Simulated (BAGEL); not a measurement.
# SnO (tin(ii) oxide), step by step

Wanted: a single-point energy (HF/ANO-RCC-MB), then a single-point energy (HF/ANO-RCC-VDZ), then the energy (HF/ANO-RCC-VDZP), then the energy (HF/ANO-RCC-VTZP), then a single-point energy (HF/ANO-RCC-VQZP) of SnO (tin(ii) oxide). 

Program for the calculation: BAGEL 1.2.2.

3 further runs of the same task are left out: 3 set aside as unsound or not needed.

### 1 The structure to begin with

The species is SnO (2 atoms), meant as a singlet with charge 0. SMILES: `[O]=[Sn]`. Geometry: a GFN2-xTB relaxation, a rough one for these elements and not checked as a minimum.

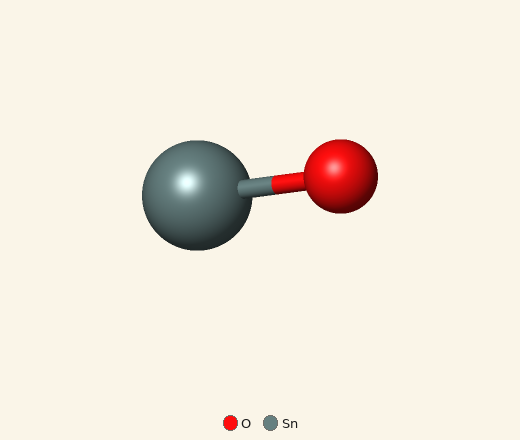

The structure, seen from a chosen angle (oxygen red, tin teal).

### 2 A single-point energy at HF/ANO-RCC-MB (DKH2, density fitting with AutoAux, property dipole) (run 1)

Contents of input.json:

```json
{ "bagel": [

{
  "title": "molecule",
  "basis": "ano-rcc-mb.json",
  "df_basis": "ano-rcc-mb-autoaux.json",
  "angstrom": "true",
  "dkh": "true",
  "geometry": [
    { "atom": "O", "xyz": [       0.000000,       0.000000,       0.000000 ] },
    { "atom": "Sn", "xyz": [       0.000000,       0.000000,       1.803580 ] }
  ]
},

{ "title": "hf", "multipole": 2 },

{ "title": "print", "file": "orbitals.molden", "orbitals": "true" }

]}
```

The basis set ANO-RCC-MB is read from a file made from the Basis Set Exchange's data (not shown).

On the command line:

```
$ BAGEL_NUM_THREADS=1 BAGEL input.json > input.out
```

What it wrote:

```text
* using 1 threads per process

  ===============================================================
  ===============================================================

  *** Geometry ***

  { "atom" : "O", "xyz" : [      0.000000,      0.000000,      0.000000 ] },
  { "atom" : "Sn", "xyz" : [      0.000000,      0.000000,      3.408272 ] },

  Number of auxiliary basis functions:      524

  Since a DF basis is specified, we compute 2- and 3-index integrals:
    o Being stored without compression. Storage requirement is 0.004 GB

  Number of basis functions:       32
  Number of electrons      :       58

    * METHOD: MOLECULE                             0.76

  *** RHF ***

  === Nuclear Repulsion ===
   117.3615166879

      * DIIS with orbital gradients will be used.

  === RHF iteration (ano-rcc-mb.json) ===
      0      -6247.00599293          0.02251164           0.08
      1      -6246.11473281          0.07327575           0.05
      2      -6247.23634742          0.00898484           0.07
      3      -6247.25375761          0.00141695           0.07
      4      -6247.25423333          0.00008867           0.06
      5      -6247.25423603          0.00003263           0.07
      6      -6247.25423674          0.00001614           0.07
      7      -6247.25423683          0.00000121           0.06
      8      -6247.25423683          0.00000002           0.07
      9      -6247.25423683          0.00000000           0.07
    * SCF iteration converged.

    * Permanent dipole moment:
           (    0.000000,     0.000000,    -1.220689) a.u.

    * Permanent second moment (around the center of charge):
          Qxx   -22.063551
          Qxy    -0.000000
          Qyy   -22.063551
          Qxz    -0.000000
          Qyz    -0.000000
          Qzz   -30.498515

    * METHOD: HF                                   1.49

    * METHOD: PRINT                                0.01

  ===============================================================
```

Wall time 2.8 s (1 thread of AMD EPYC (Zen 3), shared host); peak memory 0.083 GiB.

### 3 The energy at HF/ANO-RCC-VDZ (DKH2, density fitting with AutoAux, property dipole) (run 2)

Contents of calc.json:

```json
{ "bagel": [

{
  "title": "molecule",
  "basis": "ano-rcc-vdz.json",
  "df_basis": "ano-rcc-vdz-autoaux.json",
  "angstrom": "true",
  "dkh": "true",
  "geometry": [
    { "atom": "O", "xyz": [       0.000000,       0.000000,       0.000000 ] },
    { "atom": "Sn", "xyz": [       0.000000,       0.000000,       1.803580 ] }
  ]
},

{ "title": "hf", "multipole": 2 },

{ "title": "print", "file": "orbitals.molden", "orbitals": "true" }

]}
```

The basis set ANO-RCC-VDZ is read from a file made from the Basis Set Exchange's data (not shown).

On the command line:

```
$ BAGEL_NUM_THREADS=1 BAGEL calc.json > calc.out
```

What it wrote:

```text
* using 1 threads per process

  ===============================================================
  ===============================================================

  *** Geometry ***

  { "atom" : "O", "xyz" : [      0.000000,      0.000000,      0.000000 ] },
  { "atom" : "Sn", "xyz" : [      0.000000,      0.000000,      3.408272 ] },

  Number of auxiliary basis functions:      524

  Since a DF basis is specified, we compute 2- and 3-index integrals:
    o Being stored without compression. Storage requirement is 0.007 GB

  Number of basis functions:       40
  Number of electrons      :       58

    * METHOD: MOLECULE                             0.69

  *** RHF ***

  === Nuclear Repulsion ===
   117.3615166879

      * DIIS with orbital gradients will be used.

  === RHF iteration (ano-rcc-vdz.json) ===
      0      -6246.91067251          0.04850607           0.09
      1      -6245.38341379          0.10020767           0.07
      2      -6247.31352787          0.00847829           0.08
      3      -6247.32702191          0.00140532           0.07
      4      -6247.32745132          0.00032607           0.08
      5      -6247.32749829          0.00012191           0.07
      6      -6247.32750987          0.00003550           0.08
      7      -6247.32751082          0.00000299           0.08
      8      -6247.32751083          0.00000096           0.08
      9      -6247.32751083          0.00000011           0.07
     10      -6247.32751083          0.00000004           0.07
     11      -6247.32751083          0.00000000           0.07
    * SCF iteration converged.

    * Permanent dipole moment:
           (    0.000000,    -0.000000,    -2.335037) a.u.

    * Permanent second moment (around the center of charge):
          Qxx   -20.829314
          Qxy    -0.000000
          Qyy   -20.829314
          Qxz    -0.000000
          Qyz    -0.000000
          Qzz   -32.457548

    * METHOD: HF                                   1.77

    * METHOD: PRINT                                0.01

  ===============================================================
```

It took 3 s on 1 thread of AMD EPYC (Zen 3), shared host; peak memory 0.083 GiB.

Runs 3 to 4 aren't shown in full; the table further down has their settings and results.

### 4 A single-point energy at HF/ANO-RCC-VQZP (DKH2, density fitting with AutoAux, property dipole) (run 5)

Contents of input.json:

```json
{ "bagel" : [

{
  "title" : "molecule",
  "basis" : "ano-rcc-vqzp.json",
  "df_basis" : "ano-rcc-vqzp-autoaux.json",
  "angstrom" : "true",
  "dkh" : "true",
  "geometry" : [
    { "atom" : "O", "xyz" : [    0.000000,    0.000000,    0.000000 ] },
    { "atom" : "Sn", "xyz" : [    0.000000,    0.000000,    1.803580 ] }
  ]
},
{
  "title" : "hf",
  "multipole" : 2
},
{
  "title" : "print",
  "file" : "orbitals.molden",
  "orbitals" : "true"
}

]}
```

The basis set ANO-RCC-VQZP is read from a file made from the Basis Set Exchange's data (not shown).

On the command line:

```
$ BAGEL_NUM_THREADS=1 BAGEL input.json > input.out
```

What it wrote:

```text
* using 1 threads per process

  ===============================================================
  ===============================================================

  *** Geometry ***

  { "atom" : "O", "xyz" : [      0.000000,      0.000000,      0.000000 ] },
  { "atom" : "Sn", "xyz" : [      0.000000,      0.000000,      3.408272 ] },

  Number of auxiliary basis functions:      881

  Since a DF basis is specified, we compute 2- and 3-index integrals:
    o Being stored without compression. Storage requirement is 0.154 GB

  Number of basis functions:      148
  Number of electrons      :       58

    * METHOD: MOLECULE                             4.50

  *** RHF ***

  === Nuclear Repulsion ===
   117.3615166879

      * DIIS with orbital gradients will be used.

  === RHF iteration (ano-rcc-vqzp.json) ===
      0      -6246.99388005          0.01937551           0.75
      1      -6246.08410060          0.03059628           0.66
      2      -6247.34740230          0.00591058           0.77
      3      -6247.38414997          0.00104631           0.71
      4      -6247.38579736          0.00022601           0.82
      5      -6247.38599428          0.00008154           0.67
      6      -6247.38602486          0.00004637           0.66
      7      -6247.38603474          0.00001961           0.67
      8      -6247.38603787          0.00000681           0.68
      9      -6247.38603817          0.00000263           0.65
     10      -6247.38603818          0.00000111           0.67
     11      -6247.38603818          0.00000026           0.71
     12      -6247.38603818          0.00000008           0.69
     13      -6247.38603818          0.00000003           0.70
     14      -6247.38603818          0.00000001           0.65
     15      -6247.38603818          0.00000000           0.73
    * SCF iteration converged.

    * Permanent dipole moment:
           (   -0.000000,    -0.000000,    -2.032068) a.u.

    * Permanent second moment (around the center of charge):
          Qxx   -20.640274
          Qxy    -0.000000
          Qyy   -20.640275
          Qxz     0.000000
          Qyz    -0.000000
          Qzz   -30.205455

    * METHOD: HF                                  15.97

    * METHOD: PRINT                                0.09

  ===============================================================
```

Run time: 21 s. Hardware: 1 thread of AMD EPYC (Zen 3), shared host; peak memory 0.36 GiB.

### 5 Overview of the runs

| run | level | energy (Eh) | dipole moment (D) | HOMO energy (eV) | LUMO energy (eV) | wall time |
| --- | --- | --- | --- | --- | --- | --- |
| 1 | HF/ANO-RCC-MB (DKH2, density fitting with AutoAux, property dipole) | -6247.254237 | 3.10 | -10.12 | 0.81 | 2.8 s |
| 2 | HF/ANO-RCC-VDZ (DKH2, density fitting with AutoAux, property dipole) | -6247.327511 | 5.94 | -10.51 | 0.17 | 3 s |
| 3 | HF/ANO-RCC-VDZP (DKH2, density fitting with AutoAux, property dipole) | -6247.365656 | 5.57 | -10.56 | 0.35 | 6.6 s |
| 4 | HF/ANO-RCC-VTZP (DKH2, density fitting with AutoAux, property dipole) | -6247.383714 | 5.25 | -10.47 | 0.18 | 14 s |
| 5 | HF/ANO-RCC-VQZP (DKH2, density fitting with AutoAux, property dipole) | -6247.386038 | 5.17 | -10.46 | 0.10 | 21 s |

Convergence of the total energy of singlet SnO with the basis set, against the last point:

| basis set | from the last (mEh) | wall time |
| --- | --- | --- |
| ANO-RCC-MB | +131.801 | 2.8 s |
| ANO-RCC-VDZ | +58.527 | 3 s |
| ANO-RCC-VDZP | +20.382 | 6.6 s |
| ANO-RCC-VTZP | +2.324 | 14 s |
| ANO-RCC-VQZP | +0.000 | 21 s |

Convergence of the dipole moment of singlet SnO with the basis set, against the last point:

| basis set | from the last (D) | wall time |
| --- | --- | --- |
| ANO-RCC-MB | -2.0623 | 2.8 s |
| ANO-RCC-VDZ | +0.7701 | 3 s |
| ANO-RCC-VDZP | +0.4090 | 6.6 s |
| ANO-RCC-VTZP | +0.0869 | 14 s |
| ANO-RCC-VQZP | +0.0000 | 21 s |

### 6 Summary of results

| quantity | value |
| --- | --- |
| run 5, HF/ANO-RCC-VQZP: total energy | -6247.38604 Eh |
| run 5, HF/ANO-RCC-VQZP: dipole moment | 5.17 D |
| run 5, HF/ANO-RCC-VQZP: HOMO energy | -10.46 eV |
| run 5, HF/ANO-RCC-VQZP: LUMO energy | 0.10 eV |
| run 5, HF/ANO-RCC-VQZP: HOMO–LUMO gap | 10.56 eV |

**Reading.** For the total energy of singlet SnO to stay within 10 mEh of the last point, ANO-RCC-VTZP is the first point of the series from which all later ones do (14 s against 21 s). For the dipole moment of singlet SnO to stay within 0.1 D of the last point, ANO-RCC-VTZP is the first point of the series from which all later ones do (14 s against 21 s). The dipole moment (its size) runs from 3.10 D (HF/ANO-RCC-MB) to 5.94 D (HF/ANO-RCC-VDZ). The HOMO–LUMO gap runs from 10.56 eV (HF/ANO-RCC-VQZP) to 10.93 eV (HF/ANO-RCC-MB). In run 1 the basis is minimal, so the values are rough. All runs together took 48 s, the longest 21 s.
